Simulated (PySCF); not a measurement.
# C₃H₆ClGa: NMR shifts at several levels of theory

Aim: compute the NMR shifts of C₃H₆ClGa (`C=[C](C)[GaH][Cl]`) at several levels, and see how far they spread and what each costs.

The runs use PySCF 2.14.0, with density-fitted response routines of our own; the level of theory stands in each step. All values are computed, except where a source is named. Atoms are numbered from 0 throughout.

## Step 1: Starting geometry

11 atoms, charge 0, multiplicity 1; geometry from: GFN2-xTB. The atoms were then displaced at random by about 0.01 Å, so the start is not that level's minimum.

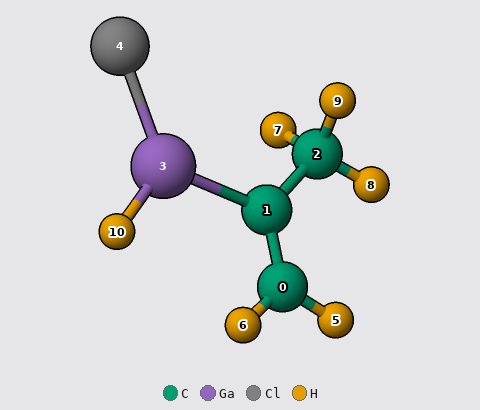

As it starts; carbon teal, gallium purple, chlorine grey, hydrogen amber, atoms numbered; sticks join atoms by distance.

## Step 2: Optimising the geometry at PBE0-D3(BJ)/def2-SVP

Job settings and geometry (Å):

```
{"job": {"xc": "PBE0", "basis": "def2-SVP", "d3": "d3bj", "grid": 1, "shake": 0.01, "kind": "geom"}, "charge": 0, "multiplicity": 1}
C     -0.524550     1.449360     0.069250
C     -0.186580     0.195850     0.026230
C     -1.114560    -0.963100     0.260400
Ga     1.809740    -0.132710    -0.388830
Cl     2.708030    -2.003260    -0.520720
H     -1.560030     1.800740     0.274590
H      0.190760     2.256790    -0.123000
H     -1.105970    -1.593300    -0.623690
H     -2.109780    -0.632800     0.524980
H     -0.713050    -1.571640     1.102840
H      2.644090     1.168250    -0.617710
```

Launch:

```console
OMP_NUM_THREADS=1 python probes_run.py task.json out
```

One launch serves the whole session: the jobs run in the order shown.

Standard output:

```text
step   0  E = -2501.98503836  max force = 0.059709
step   1  E = -2501.99334196  max force = 0.014461
step   2  E = -2501.99498006  max force = 0.005625
step   3  E = -2501.99524171  max force = 0.003333
step   4  E = -2501.99542334  max force = 0.001499
step   5  E = -2501.99545554  max force = 0.001244
step   6  E = -2501.99542436  max force = 0.001185
step   7  E = -2501.99542809  max force = 0.000925
step   8  E = -2501.99544740  max force = 0.000538
step   9  E = -2501.99544495  max force = 0.000444
step  10  E = -2501.99545028  max force = 0.000381
step  11  E = -2501.99544720  max force = 0.000315
step  12  E = -2501.99545100  max force = 0.000249
step  13  E = -2501.99545324  max force = 0.000199
step  14  E = -2501.99545528  max force = 0.000168
optimisation converged
```

Run time: 89 s. Hardware: 1 thread of Arm Neoverse V2, shared host; peak memory 0.51 GiB.

Step by step:

| step | energy from step 0 (eV) | largest force component (eV/Å) |
| --- | --- | --- |
| 0 | 0.0000 | 3.0704 |
| 1 | -0.2260 | 0.7436 |
| 2 | -0.2705 | 0.2892 |
| 3 | -0.2776 | 0.1714 |
| 4 | -0.2826 | 0.0771 |
| 5 | -0.2835 | 0.0640 |
| 6 | -0.2826 | 0.0609 |
| 7 | -0.2827 | 0.0476 |
| 8 | -0.2832 | 0.0277 |
| 9 | -0.2832 | 0.0228 |
| 10 | -0.2833 | 0.0196 |
| 11 | -0.2832 | 0.0162 |
| 12 | -0.2833 | 0.0128 |
| 13 | -0.2834 | 0.0102 |
| 14 | -0.2835 | 0.0086 |

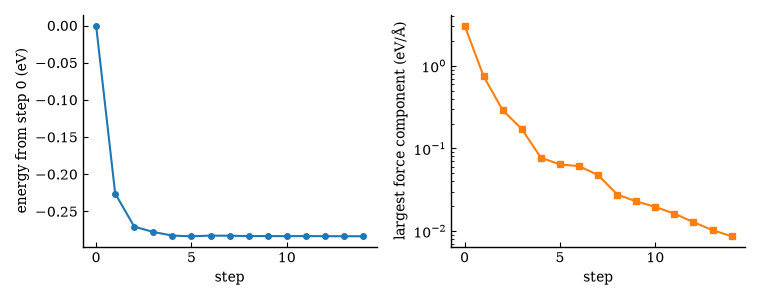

Energy and force, step by step.

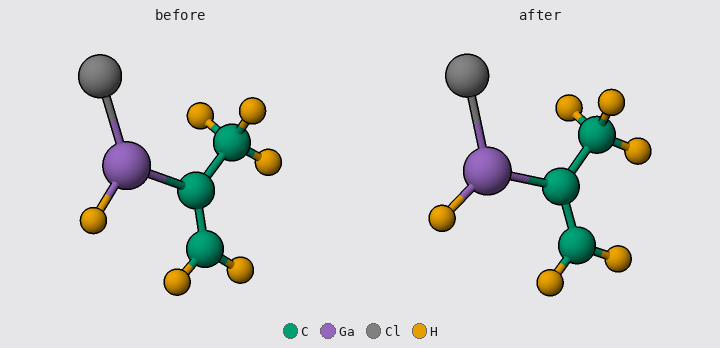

The geometry before (left) and after (right).

Distances of close pairs at the start and the end, largest changes first:

| bond | before (Å) | after (Å) | change (Å) |
| --- | --- | --- | --- |
| C1–Ga3 | 2.065 | 1.947 | -0.118 |
| Ga3–Cl4 | 2.079 | 2.163 | +0.084 |
| C0–C1 | 1.299 | 1.343 | +0.044 |
| C2–H8 | 1.081 | 1.102 | +0.020 |
| C2–H7 | 1.086 | 1.102 | +0.016 |
| C0–H5 | 1.113 | 1.099 | -0.014 |
| C2–H9 | 1.114 | 1.102 | -0.012 |
| C1–C2 | 1.503 | 1.498 | -0.005 |

The next job starts from the end point, and lists it.

| at the end point | value |
| --- | --- |
| point group (found at 0.08 Å tolerance) | C1 |
| rotational constants (GHz, main isotopes) | 4.666, 1.664, 1.237 |
| dipole moment (D) | 2.33 |

## Step 3: Nuclear shieldings: HF/pcSseg-2

Job settings and geometry (Å):

```
{"job": {"kind": "nmr", "xc": "HF", "basis": "pcSseg-2", "pop": false}, "charge": 0, "multiplicity": 1}
C     -0.615232     1.465011     0.163864
C     -0.140633     0.216172     0.025990
C     -0.941530    -1.004931     0.361443
Ga     1.690937     0.064462    -0.617287
Cl     2.483587    -1.947703    -0.657520
H     -1.630184     1.659998     0.537167
H     -0.019581     2.350003    -0.086856
H     -1.062923    -1.654309    -0.520872
H     -1.943375    -0.747693     0.741032
H     -0.429909    -1.621023     1.118408
H      2.650627     1.200441    -1.087440
```

With the program's defaults for keys left out, this is: GIAO HF/pcSseg-2 NMR shielding, non-relativistic, gas phase.

Standard output:

```text
final grid: 90896 points
cycle   1  E = -2499.8739190194  dE = -7.388e-02  |g| = 6.797e-01  |ddm| = 2.290e+00
cycle   2  E = -2499.9354968245  dE = -6.158e-02  |g| = 5.101e-01  |ddm| = 7.048e-01
cycle   3  E = -2499.9546133907  dE = -1.912e-02  |g| = 7.830e-02  |ddm| = 1.918e-01
cycle   4  E = -2499.9562995183  dE = -1.686e-03  |g| = 2.198e-02  |ddm| = 1.055e-01
cycle   5  E = -2499.9564446228  dE = -1.451e-04  |g| = 4.731e-03  |ddm| = 2.766e-02
cycle   6  E = -2499.9564569734  dE = -1.235e-05  |g| = 1.334e-03  |ddm| = 9.160e-03
cycle   7  E = -2499.9564582995  dE = -1.326e-06  |g| = 6.849e-04  |ddm| = 2.856e-03
cycle   8  E = -2499.9564585482  dE = -2.487e-07  |g| = 1.827e-04  |ddm| = 1.205e-03
cycle   9  E = -2499.9564585803  dE = -3.205e-08  |g| = 5.513e-05  |ddm| = 5.069e-04
cycle  10  E = -2499.9564585821  dE = -1.844e-09  |g| = 1.829e-05  |ddm| = 1.323e-04
cycle  11  E = -2499.9564585823  dE = -1.792e-10  |g| = 6.710e-06  |ddm| = 3.700e-05
converged SCF energy = -2499.9564585823

GIAO shielding tensors (ppm)
atom      isotropic    diamagn.    paramagn.     s11        s22        s33       span
  0 C       46.746     251.845    -205.100    -91.155     79.725    151.668    242.823
  1 C       26.860     249.248    -222.388    -98.566     -6.098    185.243    283.810
  2 C      166.361     234.527     -68.167    155.286    155.844    187.952     32.666
  3 Ga    1498.472    2639.575   -1141.104   1405.338   1418.180   1671.897    266.558
  4 Cl     967.514    1149.081    -181.567    777.517   1006.186   1118.839    341.322
  5 H       25.241      30.697      -5.455     21.974     24.213     29.538      7.564
  6 H       25.852      31.398      -5.546     22.122     23.540     31.894      9.772
  7 H       29.643      28.770       0.873     25.289     29.116     34.524      9.235
  8 H       29.675      28.803       0.872     25.607     28.259     35.160      9.554
  9 H       29.530      28.838       0.692     24.889     29.584     34.116      9.227
 10 H       26.506      28.557      -2.051     20.146     21.577     37.795     17.649
```

Wall time 36 s (1 thread of Arm Neoverse V2, shared host); peak memory 1.2 GiB.

Shifts follow as δ = σ(reference) − σ, with reference shieldings (ppm) from runs at the same level and on the same kind of geometry: 1H TMS 31.68, 13C TMS 191.5, 71Ga GaH4- 1831, 35Cl HCl 945. The references are single molecules in the gas phase. Shifts against hydride references such as AlH4− lie on their own scale. Atoms listed in one row are averaged.

| atoms | environment | σ (ppm) | δ (ppm) |
| --- | --- | --- | --- |
| C1 | fully substituted alkene carbon | 26.9 | 164.6 |
| C0 | terminal =CH2 carbon | 46.7 | 144.7 |
| C2 | allylic methyl carbon | 166.4 | 25.1 |
| H5 | hydrogen on a terminal =CH2 carbon | 25.24 | 6.44 |
| H6 | hydrogen on a terminal =CH2 carbon | 25.85 | 5.83 |
| H10 | hydrogen on a Ga bonded to C, Cl | 26.51 | 5.18 |
| H7, H8, H9 | hydrogen on an allylic methyl carbon | 29.62 | 2.07 |
| Ga3 | Ga bonded to C, Cl, H | 1498 | 332 |
| Cl4 | chlorine bonded to Ga | 968 | -23 |

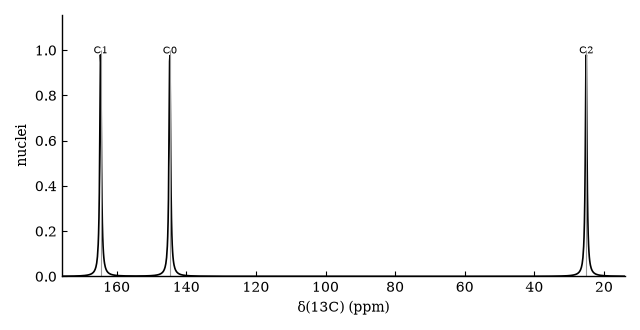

13C lines at the computed shifts, without couplings. Lines are broadened to a width of 0.56 ppm (Lorentzian).

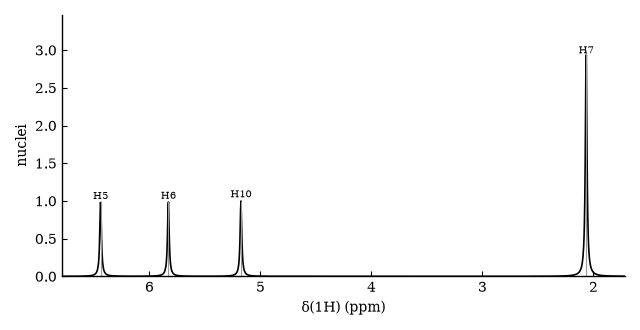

1H lines at the computed shifts, without couplings. Lines are broadened to a width of 0.02 ppm (Lorentzian).

## Step 4: NMR shieldings: LDA/pcSseg-2

Same as in step 3 but for these lines:

```diff
@@ -1,2 +1,2 @@
-{"job": {"kind": "nmr", "xc": "HF", "basis": "pcSseg-2", "pop": false}, "charge": 0, "multiplicity": 1}
+{"job": {"kind": "nmr", "xc": "LDA", "basis": "pcSseg-2", "pop": false}, "charge": 0, "multiplicity": 1}
 C     -0.615232     1.465011     0.163864
```

With the program's defaults for keys left out, this is: GIAO LDA/pcSseg-2 NMR shielding, non-relativistic, gas phase.

Standard output:

```text
coarse grid: 44104 points
cycle   1  E = -2497.3007991141  dE = -2.581e-01  |g| = 1.686e+00  |ddm| = 2.608e+00
cycle   2  E = -2496.5563160983  dE =  7.445e-01  |g| = 2.962e+00  |ddm| = 1.795e+00
cycle   3  E = -2497.5056635115  dE = -9.493e-01  |g| = 2.901e-01  |ddm| = 1.520e+00
cycle   4  E = -2497.5219758811  dE = -1.631e-02  |g| = 1.856e-01  |ddm| = 4.714e-01
cycle   5  E = -2497.5301553956  dE = -8.180e-03  |g| = 8.449e-02  |ddm| = 1.800e-01
cycle   6  E = -2497.5319326126  dE = -1.777e-03  |g| = 2.220e-02  |ddm| = 6.416e-02
cycle   7  E = -2497.5320454311  dE = -1.128e-04  |g| = 6.779e-03  |ddm| = 1.936e-02
cycle   8  E = -2497.5320567318  dE = -1.130e-05  |g| = 2.182e-03  |ddm| = 7.450e-03
cycle   9  E = -2497.5320580141  dE = -1.282e-06  |g| = 5.453e-04  |ddm| = 2.646e-03
final grid: 90896 points
cycle  10  E = -2497.5320401160  dE =  2.996e-08  |g| = 9.094e-04  |ddm| = 3.052e-03
cycle  11  E = -2497.5320394909  dE =  6.251e-07  |g| = 1.836e-03  |ddm| = 2.207e-03
cycle  12  E = -2497.5320402876  dE = -7.966e-07  |g| = 3.018e-04  |ddm| = 1.512e-03
cycle  13  E = -2497.5320403100  dE = -2.238e-08  |g| = 6.399e-05  |ddm| = 2.328e-04
cycle  14  E = -2497.5320403111  dE = -1.119e-09  |g| = 1.098e-05  |ddm| = 4.921e-05
cycle  15  E = -2497.5320403111  dE = -2.910e-11  |g| = 3.658e-06  |ddm| = 9.017e-06
converged SCF energy = -2497.5320403111

GIAO shielding tensors (ppm)
atom      isotropic    diamagn.    paramagn.     s11        s22        s33       span
  0 C       32.246     253.025    -220.779    -80.680     42.016    135.403    216.083
  1 C       -0.320     249.300    -249.620   -105.472    -46.404    150.917    256.390
  2 C      151.421     240.422     -89.002    136.892    137.378    179.992     43.100
  3 Ga    1118.394    2640.214   -1521.820   1010.921   1134.851   1209.408    198.487
  4 Cl     753.737    1148.344    -394.608    424.514    833.346   1003.350    578.836
  5 H       24.209      30.236      -6.028     21.515     24.011     27.100      5.585
  6 H       24.791      30.825      -6.034     21.435     23.045     29.894      8.458
  7 H       28.459      28.657      -0.197     24.411     28.132     32.835      8.424
  8 H       28.841      28.924      -0.083     25.513     27.392     33.618      8.106
  9 H       28.332      28.742      -0.409     24.009     28.593     32.395      8.386
 10 H       24.024      27.044      -3.020     18.375     18.629     35.069     16.694
```

It took 46 s on 1 thread of Arm Neoverse V2, shared host; peak memory 1.1 GiB.

In short: δ C1 180.6, C0 148.0, C2 28.9, Ga3 542, H10 6.75, H5 6.56 ppm.

## Step 5: Nuclear shieldings: PBE/pcSseg-2

Same as in step 4 but for these lines:

```diff
@@ -1,2 +1,2 @@
-{"job": {"kind": "nmr", "xc": "LDA", "basis": "pcSseg-2", "pop": false}, "charge": 0, "multiplicity": 1}
+{"job": {"kind": "nmr", "xc": "PBE", "basis": "pcSseg-2", "pop": false}, "charge": 0, "multiplicity": 1}
 C     -0.615232     1.465011     0.163864
```

With the program's defaults for keys left out, this is: GIAO PBE/pcSseg-2 NMR shielding, non-relativistic, gas phase.

Standard output:

```text
coarse grid: 44104 points
cycle   1  E = -2502.2725141248  dE = -2.556e-01  |g| = 1.575e+00  |ddm| = 2.447e+00
cycle   2  E = -2501.6302315739  dE =  6.423e-01  |g| = 2.756e+00  |ddm| = 1.748e+00
cycle   3  E = -2502.4667751783  dE = -8.365e-01  |g| = 2.444e-01  |ddm| = 1.422e+00
cycle   4  E = -2502.4772013441  dE = -1.043e-02  |g| = 1.671e-01  |ddm| = 4.135e-01
cycle   5  E = -2502.4840020395  dE = -6.801e-03  |g| = 7.425e-02  |ddm| = 1.608e-01
cycle   6  E = -2502.4854096976  dE = -1.408e-03  |g| = 1.770e-02  |ddm| = 5.602e-02
cycle   7  E = -2502.4854810125  dE = -7.131e-05  |g| = 5.270e-03  |ddm| = 1.565e-02
cycle   8  E = -2502.4854878307  dE = -6.818e-06  |g| = 1.736e-03  |ddm| = 5.907e-03
final grid: 90896 points
cycle   9  E = -2502.4854923293  dE =  1.742e-06  |g| = 3.104e-03  |ddm| = 6.318e-03
cycle  10  E = -2502.4854850648  dE =  7.264e-06  |g| = 5.876e-03  |ddm| = 8.414e-03
cycle  11  E = -2502.4854949783  dE = -9.914e-06  |g| = 6.497e-04  |ddm| = 5.377e-03
cycle  12  E = -2502.4854950677  dE = -8.936e-08  |g| = 1.769e-04  |ddm| = 5.242e-04
cycle  13  E = -2502.4854950762  dE = -8.458e-09  |g| = 2.907e-05  |ddm| = 1.226e-04
cycle  14  E = -2502.4854950763  dE = -1.282e-10  |g| = 4.258e-06  |ddm| = 2.293e-05
converged SCF energy = -2502.4854950763

GIAO shielding tensors (ppm)
atom      isotropic    diamagn.    paramagn.     s11        s22        s33       span
  0 C       37.086     253.407    -216.322    -74.493     50.779    134.971    209.464
  1 C        7.164     248.976    -241.812    -95.275    -35.983    152.751    248.026
  2 C      150.466     240.630     -90.164    136.689    137.255    177.453     40.764
  3 Ga    1201.842    2640.451   -1438.609   1120.443   1186.242   1298.841    178.398
  4 Cl     795.750    1148.756    -353.005    500.422    874.696   1012.133    511.710
  5 H       24.714      30.532      -5.818     21.962     24.485     27.694      5.732
  6 H       25.277      31.121      -5.845     21.909     23.508     30.413      8.504
  7 H       28.894      29.085      -0.191     24.920     28.601     33.161      8.241
  8 H       29.241      29.255      -0.014     25.996     27.842     33.886      7.891
  9 H       28.769      29.163      -0.394     24.522     29.061     32.725      8.203
 10 H       24.845      27.878      -3.033     19.149     19.475     35.910     16.761
```

It took 58 s on 1 thread of Arm Neoverse V2, shared host; peak memory 1.2 GiB.

Key values: δ C1 172.2, C0 142.3, C2 28.9, Ga3 475, H5 6.46, H10 6.33 ppm.

## Step 6: NMR shieldings: BLYP/pcSseg-2

Same as in step 5 but for these lines:

```diff
@@ -1,2 +1,2 @@
-{"job": {"kind": "nmr", "xc": "PBE", "basis": "pcSseg-2", "pop": false}, "charge": 0, "multiplicity": 1}
+{"job": {"kind": "nmr", "xc": "BLYP", "basis": "pcSseg-2", "pop": false}, "charge": 0, "multiplicity": 1}
 C     -0.615232     1.465011     0.163864
```

Level: GIAO BLYP/pcSseg-2 NMR shielding, non-relativistic, gas phase.

Standard output:

```text
coarse grid: 44104 points
cycle   1  E = -2502.9121715090  dE = -2.390e-01  |g| = 1.615e+00  |ddm| = 2.402e+00
cycle   2  E = -2502.1525552836  dE =  7.596e-01  |g| = 2.895e+00  |ddm| = 1.860e+00
cycle   3  E = -2503.1176272860  dE = -9.651e-01  |g| = 2.714e-01  |ddm| = 1.541e+00
cycle   4  E = -2503.1323377274  dE = -1.471e-02  |g| = 1.815e-01  |ddm| = 4.535e-01
cycle   5  E = -2503.1402582217  dE = -7.920e-03  |g| = 7.980e-02  |ddm| = 1.692e-01
cycle   6  E = -2503.1418528761  dE = -1.595e-03  |g| = 2.146e-02  |ddm| = 6.207e-02
cycle   7  E = -2503.1419597932  dE = -1.069e-04  |g| = 6.193e-03  |ddm| = 1.926e-02
cycle   8  E = -2503.1419693199  dE = -9.527e-06  |g| = 2.159e-03  |ddm| = 7.129e-03
final grid: 90896 points
cycle   9  E = -2503.1419585026  dE =  2.800e-06  |g| = 3.906e-03  |ddm| = 7.379e-03
cycle  10  E = -2503.1419468286  dE =  1.167e-05  |g| = 7.489e-03  |ddm| = 1.064e-02
cycle  11  E = -2503.1419626642  dE = -1.584e-05  |g| = 7.080e-04  |ddm| = 6.875e-03
cycle  12  E = -2503.1419627572  dE = -9.291e-08  |g| = 1.981e-04  |ddm| = 5.544e-04
cycle  13  E = -2503.1419627681  dE = -1.093e-08  |g| = 4.223e-05  |ddm| = 1.458e-04
cycle  14  E = -2503.1419627684  dE = -2.869e-10  |g| = 5.173e-06  |ddm| = 3.187e-05
converged SCF energy = -2503.1419627684

GIAO shielding tensors (ppm)
atom      isotropic    diamagn.    paramagn.     s11        s22        s33       span
  0 C       34.307     251.440    -217.132    -77.446     50.106    130.262    207.709
  1 C        0.170     248.955    -248.785   -102.875    -43.685    147.069    249.944
  2 C      145.882     237.684     -91.802    131.465    132.959    173.224     41.759
  3 Ga    1180.141    2639.746   -1459.605   1096.618   1174.776   1269.029    172.411
  4 Cl     775.364    1149.097    -373.732    467.500    860.791    997.802    530.301
  5 H       25.005      30.819      -5.814     22.314     24.770     27.930      5.616
  6 H       25.588      31.327      -5.739     22.271     23.821     30.674      8.403
  7 H       29.075      29.303      -0.228     25.231     28.841     33.152      7.921
  8 H       29.438      29.629      -0.192     26.317     28.144     33.852      7.535
  9 H       28.949      29.365      -0.416     24.835     29.300     32.712      7.877
 10 H       25.028      27.839      -2.811     19.358     19.663     36.062     16.704
```

It took 58 s on 1 thread of Arm Neoverse V2, shared host; peak memory 1.2 GiB.

This run: δ C1 174.8, C0 140.7, C2 29.1, Ga3 480, H5 6.37, H10 6.35 ppm.

## Step 7: Shielding tensors: BP86/pcSseg-2

Same as in step 6 but for these lines:

```diff
@@ -1,2 +1,2 @@
-{"job": {"kind": "nmr", "xc": "BLYP", "basis": "pcSseg-2", "pop": false}, "charge": 0, "multiplicity": 1}
+{"job": {"kind": "nmr", "xc": "BP86", "basis": "pcSseg-2", "pop": false}, "charge": 0, "multiplicity": 1}
 C     -0.615232     1.465011     0.163864
```

Method: GIAO BP86/pcSseg-2 NMR shielding, non-relativistic, gas phase.

Standard output:

```text
coarse grid: 44104 points
cycle   1  E = -2503.2274637244  dE = -2.513e-01  |g| = 1.571e+00  |ddm| = 2.417e+00
cycle   2  E = -2502.5860827228  dE =  6.414e-01  |g| = 2.760e+00  |ddm| = 1.737e+00
cycle   3  E = -2503.4199327104  dE = -8.338e-01  |g| = 2.449e-01  |ddm| = 1.422e+00
cycle   4  E = -2503.4304996753  dE = -1.057e-02  |g| = 1.671e-01  |ddm| = 4.145e-01
cycle   5  E = -2503.4372713221  dE = -6.772e-03  |g| = 7.516e-02  |ddm| = 1.632e-01
cycle   6  E = -2503.4387193373  dE = -1.448e-03  |g| = 1.737e-02  |ddm| = 5.704e-02
cycle   7  E = -2503.4387881103  dE = -6.877e-05  |g| = 5.036e-03  |ddm| = 1.509e-02
cycle   8  E = -2503.4387941979  dE = -6.088e-06  |g| = 1.703e-03  |ddm| = 5.579e-03
final grid: 90896 points
cycle   9  E = -2503.4387830029  dE =  1.655e-06  |g| = 3.071e-03  |ddm| = 6.125e-03
cycle  10  E = -2503.4387756240  dE =  7.379e-06  |g| = 5.871e-03  |ddm| = 8.361e-03
cycle  11  E = -2503.4387856321  dE = -1.001e-05  |g| = 6.226e-04  |ddm| = 5.345e-03
cycle  12  E = -2503.4387857143  dE = -8.219e-08  |g| = 1.702e-04  |ddm| = 5.148e-04
cycle  13  E = -2503.4387857221  dE = -7.801e-09  |g| = 2.769e-05  |ddm| = 1.173e-04
cycle  14  E = -2503.4387857222  dE = -1.028e-10  |g| = 4.622e-06  |ddm| = 2.117e-05
converged SCF energy = -2503.4387857222

GIAO shielding tensors (ppm)
atom      isotropic    diamagn.    paramagn.     s11        s22        s33       span
  0 C       37.188     252.885    -215.696    -73.877     50.833    134.609    208.486
  1 C        7.158     249.682    -242.524    -94.350    -35.475    151.299    245.649
  2 C      150.177     239.950     -89.772    136.461    137.147    176.923     40.462
  3 Ga    1186.404    2640.544   -1454.140   1099.489   1179.597   1280.126    180.637
  4 Cl     789.067    1148.818    -359.751    487.705    869.954   1009.541    521.836
  5 H       24.785      30.622      -5.837     22.049     24.530     27.775      5.726
  6 H       25.346      31.064      -5.718     21.992     23.565     30.482      8.489
  7 H       28.949      29.081      -0.133     25.001     28.662     33.182      8.181
  8 H       29.307      29.322      -0.015     26.051     27.914     33.957      7.907
  9 H       28.825      29.157      -0.332     24.604     29.122     32.748      8.144
 10 H       24.818      27.803      -2.985     19.144     19.442     35.868     16.723
```

It took 53 s on 1 thread of Arm Neoverse V2, shared host; peak memory 1.2 GiB.

This run: δ C1 172.0, C0 142.0, C2 29.0, Ga3 478, H5 6.45, H10 6.42 ppm.

## Step 8: Nuclear shieldings: OPBE/pcSseg-2

Same as in step 7 but for these lines:

```diff
@@ -1,2 +1,2 @@
-{"job": {"kind": "nmr", "xc": "BP86", "basis": "pcSseg-2", "pop": false}, "charge": 0, "multiplicity": 1}
+{"job": {"kind": "nmr", "xc": "OPBE", "basis": "pcSseg-2", "pop": false}, "charge": 0, "multiplicity": 1}
 C     -0.615232     1.465011     0.163864
```

With the program's defaults for keys left out, this is: GIAO OPBE/pcSseg-2 NMR shielding, non-relativistic, gas phase.

Standard output:

```text
coarse grid: 44104 points
cycle   1  E = -2503.4408639246  dE = -3.292e-01  |g| = 1.194e+00  |ddm| = 2.556e+00
cycle   2  E = -2503.0982665286  dE =  3.426e-01  |g| = 1.989e+00  |ddm| = 1.534e+00
cycle   3  E = -2503.5794091194  dE = -4.811e-01  |g| = 1.743e-01  |ddm| = 1.133e+00
cycle   4  E = -2503.5839633848  dE = -4.554e-03  |g| = 8.994e-02  |ddm| = 2.683e-01
cycle   5  E = -2503.5858242993  dE = -1.861e-03  |g| = 4.185e-02  |ddm| = 1.022e-01
cycle   6  E = -2503.5862803643  dE = -4.561e-04  |g| = 1.094e-02  |ddm| = 3.184e-02
cycle   7  E = -2503.5863083417  dE = -2.798e-05  |g| = 3.188e-03  |ddm| = 9.445e-03
cycle   8  E = -2503.5863108228  dE = -2.481e-06  |g| = 8.042e-04  |ddm| = 3.056e-03
final grid: 90896 points
cycle   9  E = -2503.5863713656  dE =  1.173e-07  |g| = 1.376e-03  |ddm| = 6.251e-03
cycle  10  E = -2503.5863702535  dE =  1.112e-06  |g| = 2.395e-03  |ddm| = 3.497e-03
cycle  11  E = -2503.5863719122  dE = -1.659e-06  |g| = 1.729e-04  |ddm| = 2.195e-03
cycle  12  E = -2503.5863719175  dE = -5.212e-09  |g| = 5.929e-05  |ddm| = 1.685e-04
cycle  13  E = -2503.5863719184  dE = -9.177e-10  |g| = 1.738e-05  |ddm| = 4.766e-05
converged SCF energy = -2503.5863719184

GIAO shielding tensors (ppm)
atom      isotropic    diamagn.    paramagn.     s11        s22        s33       span
  0 C       45.967     256.762    -210.794    -63.766     59.502    142.165    205.931
  1 C       23.235     247.176    -223.941    -76.580    -15.359    161.643    238.222
  2 C      156.166     245.695     -89.529    143.289    144.177    181.031     37.742
  3 Ga    1288.798    2643.066   -1354.268   1224.122   1231.457   1410.816    186.694
  4 Cl     858.792    1149.410    -290.618    612.077    936.292   1028.008    415.930
  5 H       24.727      30.357      -5.630     21.867     24.416     27.898      6.032
  6 H       25.219      31.094      -5.875     21.857     23.447     30.353      8.496
  7 H       28.969      29.083      -0.114     24.873     28.604     33.430      8.557
  8 H       29.242      28.965       0.277     25.847     27.757     34.121      8.274
  9 H       28.846      29.153      -0.307     24.476     29.053     33.008      8.532
 10 H       25.248      28.582      -3.334     19.425     19.964     36.356     16.931
```

Wall time 58 s (1 thread of Arm Neoverse V2, shared host); peak memory 1.2 GiB.

In short: δ C1 161.2, C0 138.4, C2 28.2, Ga3 406, H5 6.47, H6 5.98 ppm.

[end of part 1 of 2]
